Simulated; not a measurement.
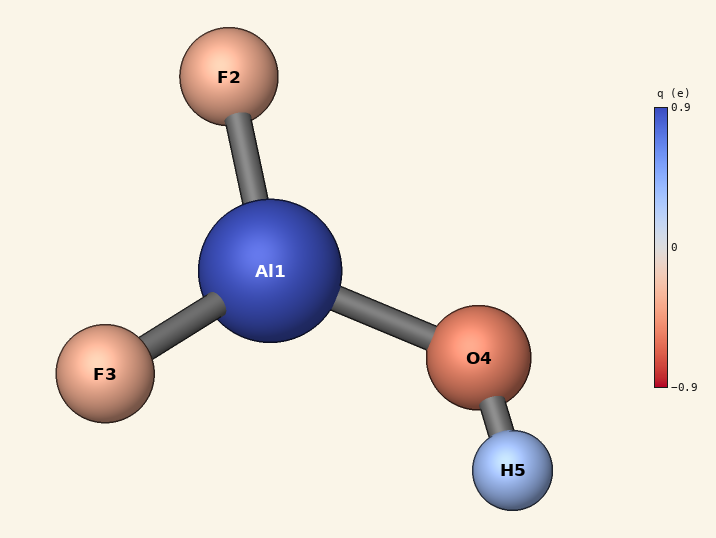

Atoms are coloured by their Mulliken charges. The geometry was computed by an optimisation with PBE0-D4/def2-TZVP. Method: RKS PBE0-D4/def2-TZVP.

Which atom carries the highest charge (most positive or least negative)?

Al1 (0.87 e).

And the lowest?

O4 (−0.53 e).

Give the Mulliken charges atom by atom.

```tsv
atom	value (e)
Al1	0.87
F2	−0.33
F3	−0.34
O4	−0.53
H5	0.33
```

Mulliken values depend strongly on the basis set and can even reverse the polarity of a bond.

Time and hardware: the PBE0-D4/def2-TZVP vibrational analysis behind this (5 atoms in its input) took 44 s of wall time on 2 threads (processor not recorded). The program was a development build.
